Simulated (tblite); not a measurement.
**Nudged elastic band of Si₂P₂NH₇**

System: Si₂P₂NH₇, SMILES N[Si@@H]1[P@@H][SiH2][P@@H]1.
Method: GFN1-xTB, R-SCC (tblite 0.8.0).

The geometry comes from this level: GFN2-xTB.

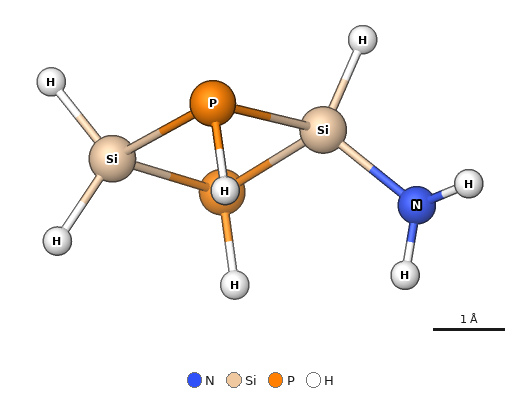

Fig. 1: The structure as given in the input (ball-and-stick view, seen at a tilt). Bond lengths as drawn: H–N 1.01 Å, H–P 1.38 Å, H–Si 1.46 Å, N–Si 1.72 Å and P–Si 2.27 to 2.29 Å.

Results in brief:

```tsv
quantity	value
outcome	converged
hardware	1 thread of Intel Xeon @ 2.50GHz (Skylake/Cascade Lake), 189 GiB of memory available, shared host
wall time	13 s
peak memory	0.098 GiB
```

Input file (run.py):
```python
import json
import numpy as np
from ase.io.zmatrix import parse_zmatrix
from tblite.ase import TBLite
from ase.units import kJ, mol as mol_
from ase.units import Debye
from ase.optimize import BFGS
from ase.mep import NEB
from ase.optimize import FIRE

atoms = parse_zmatrix("""
N
Si 1 1.722441
P 2 2.289452 1 120.01458
Si 3 2.265826 2 82.46928 1 -121.90209
P 4 2.265296 3 97.67047 2 2.71713
H 1 1.006319 2 118.55569 5 176.0619
H 1 1.007905 6 110.30444 2 -143.78192
H 2 1.460275 1 107.34854 6 53.58875
H 3 1.38461 4 94.66293 5 -91.48722
H 4 1.461036 5 109.69451 2 111.33113
H 4 1.463156 10 111.70313 3 126.74276
H 5 1.383612 4 94.7081 10 -154.11911
""")
start = atoms.get_positions()

atoms.calc = TBLite(
    method="GFN1-xTB",
    charge=0,
    multiplicity=1,
    accuracy=0.1,
    verbosity=0,
)
BFGS(atoms, logfile=None).run(fmax=0.01, steps=300)
end = atoms.copy()
ids, moving = [2, 1, 0, 5], [5, 6]
end.rotate_dihedral(*ids, 120, indices=moving)
end.calc = TBLite(method="GFN1-xTB", accuracy=0.1, verbosity=0)
BFGS(end, logfile=None).run(fmax=0.01, steps=300)
print(f"dihedral: start {atoms.get_dihedral(*ids):.1f}, end {end.get_dihedral(*ids):.1f} degrees")
images = [atoms]
span = (end.get_dihedral(*ids) - atoms.get_dihedral(*ids)) % 360
for n in range(1, 10):
    im = atoms.copy()
    im.rotate_dihedral(*ids, span * n / 10, indices=moving)
    im.calc = TBLite(method="GFN1-xTB", accuracy=0.1, verbosity=0)
    images.append(im)
images.append(end)
neb = NEB(images, k=0.1, climb=True, method="improvedtangent", remove_rotation_and_translation=True)
opt = FIRE(neb, logfile="-")
done = opt.run(fmax=0.05, steps=100)
e = np.array([im.get_potential_energy() for im in images])
print("converged:", done)
print("image  dihedral   E - E(start)/(kJ/mol)")
for n, im in enumerate(images):
    print(f"{n:4d} {im.get_dihedral(*ids):9.1f} {(e[n] - e[0]) / (kJ / mol_):14.5f}")
print(f"barrier forward {(e.max() - e[0]) / (kJ / mol_):.5f}, backward {(e.max() - e[-1]) / (kJ / mol_):.5f} kJ/mol")
json.dump(dict(energy=atoms.get_potential_energy(), forces=atoms.get_forces().tolist(), dipole=atoms.get_dipole_moment().tolist(), charges=atoms.get_charges().tolist(),
               symbols=atoms.get_chemical_symbols(), start=start.tolist(), final=atoms.positions.tolist(), success=bool(done), scan_energies=e.tolist(), frames=[im.positions.tolist() for im in images]), open("results.json", "w"))
```

Run as:
```bash
python run.py
```

Log:
```
dihedral: start 237.0, end 55.9 degrees
      Step     Time          Energy          fmax
FIRE:    0 18:29:15     -435.740769        0.334688
FIRE:    1 18:29:15     -435.742963        0.320103
FIRE:    2 18:29:15     -435.746260        0.293047
FIRE:    3 18:29:15     -435.750528        0.256967
FIRE:    4 18:29:16     -435.755104        0.214091
FIRE:    5 18:29:16     -435.759012        0.186462
FIRE:    6 18:29:16     -435.762148        0.115779
FIRE:    7 18:29:17     -435.763749        0.138417
FIRE:    8 18:29:17     -435.764377        0.080531
FIRE:    9 18:29:17     -435.764431        0.067974
FIRE:   10 18:29:18     -435.764525        0.057892
FIRE:   11 18:29:18     -435.764642        0.055880
FIRE:   12 18:29:18     -435.764772        0.063810
FIRE:   13 18:29:19     -435.764919        0.062752
FIRE:   14 18:29:19     -435.765082        0.050214
FIRE:   15 18:29:19     -435.765255        0.040315
converged: True
image  dihedral   E - E(start)/(kJ/mol)
   0     237.0        0.00000
   1     258.4        0.43582
   2     277.2        1.96689
   3     292.7        4.31254
   4     306.4        6.19163
   5     322.1        6.81332
   6     342.0        6.25003
   7       4.6        4.44310
   8      25.6        2.10001
   9      42.4        0.51237
  10      55.9        0.00464
barrier forward 6.81332, backward 6.80867 kJ/mol
```

The last band as extended XYZ (Å, eV, eV/Å):
```
12
Properties=species:S:1:pos:R:3 image=0 energy=-435.83587
N     0.0622    0.3897   -0.2591
Si    1.7422    0.0431   -0.0168
P     3.2760    1.6907    0.1927
Si    3.3952    1.1816   -1.9740
P     2.9815   -0.9786   -1.6089
H    -0.6851    0.0690    0.3361
H    -0.3317    0.9378   -1.0080
H     1.6582   -0.7627    1.1983
H     2.5978    2.9018    0.3109
H     4.7493    1.3847   -2.4928
H     2.5866    1.9215   -2.9417
H     2.1199   -1.4209   -2.6105
12
Properties=species:S:1:pos:R:3 image=1 energy=-435.83135
N     0.0559    0.3525   -0.2784
Si    1.7398    0.0344   -0.0212
P     3.2855    1.6780    0.2092
Si    3.3971    1.1961   -1.9636
P     2.9673   -0.9663   -1.6236
H    -0.6502    0.2943    0.4388
H    -0.3644    0.7236   -1.1162
H     1.6646   -0.7749    1.1929
H     2.6023    2.8861    0.3340
H     4.7506    1.3952   -2.4852
H     2.5891    1.9434   -2.9260
H     2.1148   -1.4046   -2.6343
12
Properties=species:S:1:pos:R:3 image=2 energy=-435.81549
N     0.0494    0.3361   -0.2833
Si    1.7353    0.0238   -0.0243
P     3.2869    1.6626    0.2243
Si    3.3986    1.2076   -1.9541
P     2.9539   -0.9568   -1.6373
H    -0.5994    0.5356    0.4627
H    -0.4169    0.4881   -1.1634
H     1.6848   -0.7929    1.1874
H     2.6053    2.8706    0.3584
H     4.7521    1.4065   -2.4758
H     2.5922    1.9641   -2.9105
H     2.1101   -1.3876   -2.6580
12
Properties=species:S:1:pos:R:3 image=3 energy=-435.79117
N     0.0489    0.3508   -0.2863
Si    1.7303    0.0117   -0.0267
P     3.2799    1.6460    0.2374
Si    3.3995    1.2155   -1.9462
P     2.9456   -0.9510   -1.6499
H    -0.5443    0.7682    0.4147
H    -0.4809    0.2486   -1.1365
H     1.7107   -0.8211    1.1768
H     2.6064    2.8570    0.3826
H     4.7536    1.4184   -2.4650
H     2.5954    1.9834   -2.8954
H     2.1071   -1.3698   -2.6795
12
Properties=species:S:1:pos:R:3 image=4 energy=-435.77170
N     0.0534    0.3794   -0.2980
Si    1.7255   -0.0004   -0.0300
P     3.2671    1.6296    0.2483
Si    3.3998    1.2205   -1.9403
P     2.9442   -0.9482   -1.6623
H    -0.4905    0.9767    0.3056
H    -0.5438    0.0303   -1.0298
H     1.7310   -0.8565    1.1591
H     2.6059    2.8452    0.4066
H     4.7551    1.4312   -2.4534
H     2.5982    2.0016   -2.8810
H     2.1064   -1.3517   -2.6986
12
Properties=species:S:1:pos:R:3 image=5 energy=-435.76526
N     0.0565    0.3942   -0.3065
Si    1.7225   -0.0115   -0.0355
P     3.2540    1.6147    0.2565
Si    3.3998    1.2243   -1.9364
P     2.9497   -0.9470   -1.6764
H    -0.4386    1.1503    0.1394
H    -0.5975   -0.1405   -0.8560
H     1.7367   -0.8930    1.1357
H     2.6047    2.8341    0.4304
H     4.7564    1.4455   -2.4419
H     2.6003    2.0196   -2.8670
H     2.1077   -1.3329   -2.7161
12
Properties=species:S:1:pos:R:3 image=6 energy=-435.77109
N     0.0556    0.3913   -0.2921
Si    1.7231   -0.0209   -0.0434
P     3.2466    1.6021    0.2626
Si    3.4000    1.2288   -1.9336
P     2.9607   -0.9453   -1.6936
H    -0.3908    1.2678   -0.0761
H    -0.6406   -0.2480   -0.6432
H     1.7251   -0.9252    1.1095
H     2.6040    2.8223    0.4537
H     4.7576    1.4606   -2.4316
H     2.6014    2.0377   -2.8532
H     2.1096   -1.3136   -2.7328
12
Properties=species:S:1:pos:R:3 image=7 energy=-435.78982
N     0.0546    0.3880   -0.2618
Si    1.7258   -0.0283   -0.0532
P     3.2468    1.5907    0.2689
Si    3.4005    1.2356   -1.9303
P     2.9717   -0.9413   -1.7132
H    -0.3484    1.3088   -0.3227
H    -0.6743   -0.2931   -0.4107
H     1.6993   -0.9495    1.0840
H     2.6053    2.8087    0.4769
H     4.7585    1.4754   -2.4227
H     2.6021    2.0566   -2.8392
H     2.1103   -1.2940   -2.7499
12
Properties=species:S:1:pos:R:3 image=8 energy=-435.81410
N     0.0572    0.3890   -0.2456
Si    1.7289   -0.0343   -0.0633
P     3.2545    1.5791    0.2772
Si    3.4012    1.2452   -1.9248
P     2.9774   -0.9341   -1.7329
H    -0.3169    1.2668   -0.5693
H    -0.6989   -0.2743   -0.1714
H     1.6688   -0.9640    1.0637
H     2.6090    2.7926    0.5000
H     4.7593    1.4890   -2.4146
H     2.6027    2.0767   -2.8241
H     2.1090   -1.2740   -2.7687
12
Properties=species:S:1:pos:R:3 image=9 energy=-435.83056
N     0.0610    0.3802   -0.2592
Si    1.7317   -0.0401   -0.0718
P     3.2682    1.5668    0.2886
Si    3.4021    1.2575   -1.9163
P     2.9752   -0.9235   -1.7513
H    -0.3042    1.1551   -0.7908
H    -0.7106   -0.1863    0.0569
H     1.6450   -0.9709    1.0509
H     2.6144    2.7742    0.5229
H     4.7600    1.5012   -2.4068
H     2.6039    2.0976   -2.8080
H     2.1055   -1.2540   -2.7890
12
Properties=species:S:1:pos:R:3 image=10 energy=-435.83582
N     0.0573    0.3537   -0.2860
Si    1.7313   -0.0429   -0.0813
P     3.2833    1.5554    0.3024
Si    3.4077    1.2699   -1.9053
P     2.9653   -0.9106   -1.7674
H    -0.3251    0.9972   -0.9616
H    -0.6989   -0.0428    0.2497
H     1.6311   -0.9751    1.0388
H     2.6208    2.7578    0.5387
H     4.7662    1.5107   -2.3965
H     2.6117    2.1159   -2.7925
H     2.1017   -1.2314   -2.8129
```
